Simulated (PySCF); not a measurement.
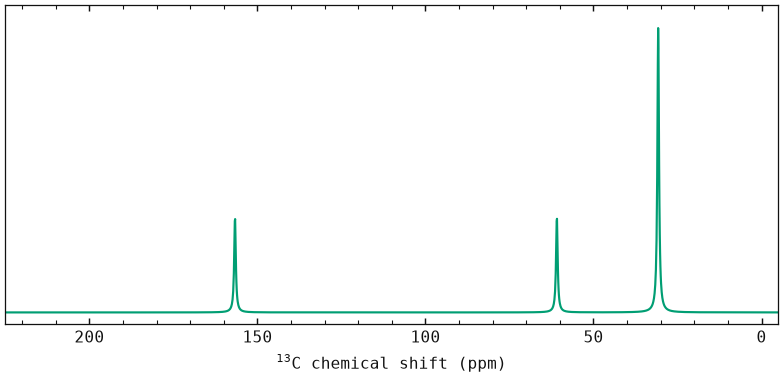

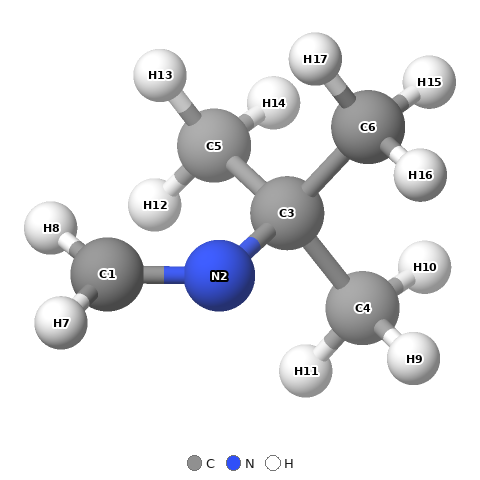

Spectrum and numbered structure of C₅H₁₁N (tert-butylazomethine), SMILES C=NC(C)(C)C. GIAO shifts, PBE0/pcSseg-1 (IEF-PCM methanol), PySCF 2.14.0, at a PBE0-D3(BJ)/def2-SVP geometry (no frequency check), against TMS for ¹³C computed at the same level. fully decoupled, line heights follow the number of nuclei, widths are arbitrary (no quadrupolar broadening); values of one conformer, averaged over nuclei that symmetry, rotation about single bonds or inversion at nitrogen exchange, these motions taken as fast.

Which atoms give which ¹³C line?

```csv
δ (ppm),nuclei,atoms
156.7,1,C1
60.9,1,C3
30.7,3,"C4, C5, C6"
```

Run time: the PBE0/pcSseg-1 NMR shielding run behind this (17 atoms in its input) took 26 s on one thread of Arm Neoverse N1, with a peak memory of 0.9 GiB. The host was shared, so the time is rough.
